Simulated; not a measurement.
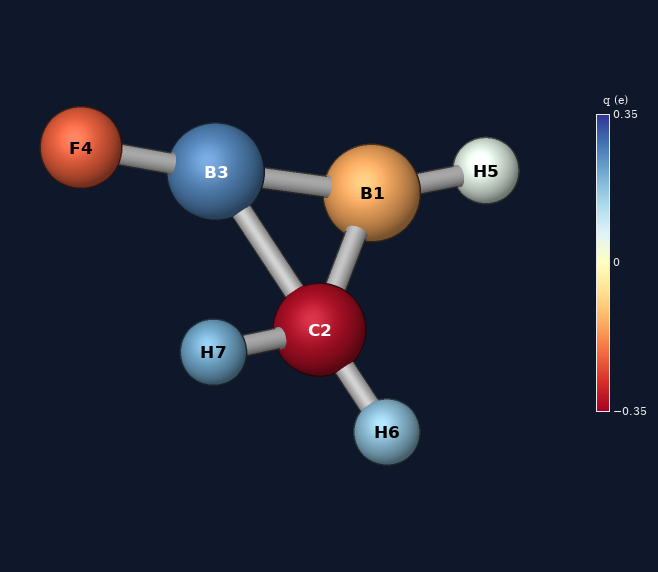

Atoms are coloured by their Mulliken charges. The computed structure is the end point of a PBE0-D4/def2-TZVP optimisation. No frequency run is at hand to confirm it as a minimum. Method: RKS PBE0-D4/def2-TZVP.

> Which atom carries the highest charge (most positive or least negative)?

B3 (0.26 e).

> And the lowest?

C2 (−0.33 e).

List the Mulliken charges.

```tsv
atom	value (e)
B1	−0.14
C2	−0.33
B3	0.26
F4	−0.22
H5	0.05
H6	0.17
H7	0.21
```

Mulliken values depend strongly on the basis set and can even reverse the polarity of a bond.

Cost: the PBE0-D4/def2-TZVP run behind this (7 atoms in its input) took 13 s on 2 threads of Intel Xeon 6975P-C. The host was shared, and the program was a development build.
